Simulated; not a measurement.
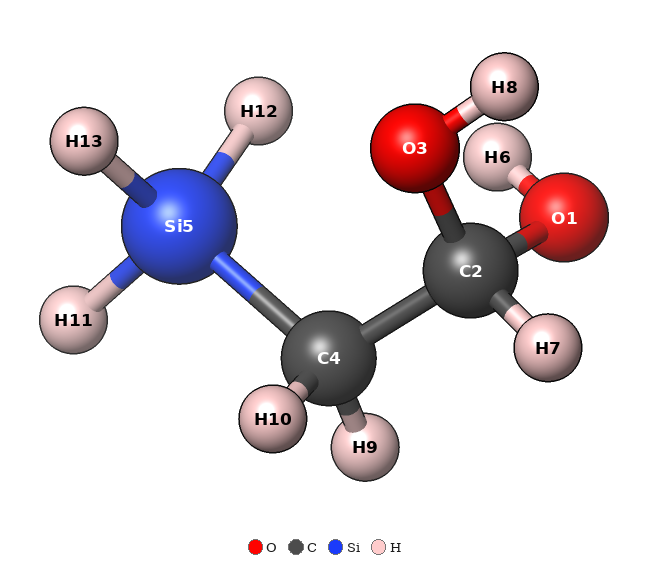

Numbered structure. The geometry was computed by an optimisation with PBE-D4/def2-SVP. No frequency run is at hand to confirm it as a minimum.

Question: What is the geometry at O3?

Answer: O3 has 2 neighbours (C2 at 1.42, H8 at 0.98 Å); the arrangement is bent.

Question: Describe the coordination of atom 5.

Answer: Si5 has 4 neighbours (C4 at 1.91, H11 at 1.51, H12 at 1.51, H13 at 1.50 Å); the arrangement is tetrahedral.

Question: What is the geometry at C2?

Answer: C2 has 4 neighbours (O1 at 1.41, O3 at 1.42, C4 at 1.53, H7 at 1.12 Å); the arrangement is tetrahedral.

Question: How are the neighbours of atom 4 arranged?

Answer: C4 has 4 neighbours (C2 at 1.53, Si5 at 1.91, H9 at 1.11, H10 at 1.11 Å); the arrangement is tetrahedral.

Question: What is the dihedral angle O1–C2–C4–Si5?

Answer: 72° in size, that is gauche.

A run of the calculation behind this (13 atoms in its input) took 14 s of wall time on 4 threads of Arm Neoverse V1. Command: `dft run in.yaml --threads 4 --pin off --events-out ev --progress --plain --max-ram 10444MiB`. The host was shared, and the program was a development build.
